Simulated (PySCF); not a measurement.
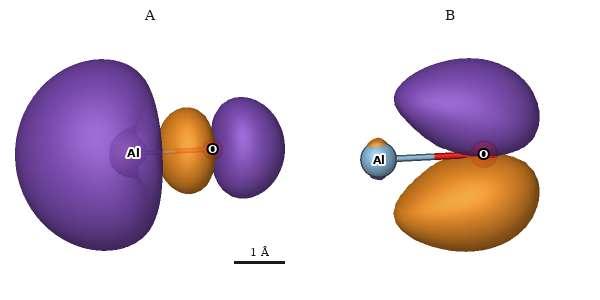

The picture shows: AlO (charge −1). Two frontier orbitals, each drawn at the value that holds 80 % of its norm (orange and purple are the two phases), in no order; of a degenerate pair one member is drawn.

These are results of PySCF 2.14.0, PBE0/aug-cc-pVDZ-DK/X2C, spin-free X2C-1e, Gaussian nucleus, at a bond length of 1.668 Å, not measurements.

Label each orbital by symmetry, say whether it is occupied, and order them by energy.

Orbital B: π, occupied, −1.44 eV; mainly on O (85 %).
Orbital A: σ, occupied, −0.66 eV; shared between the atoms (Al 70 %, O 30 %).
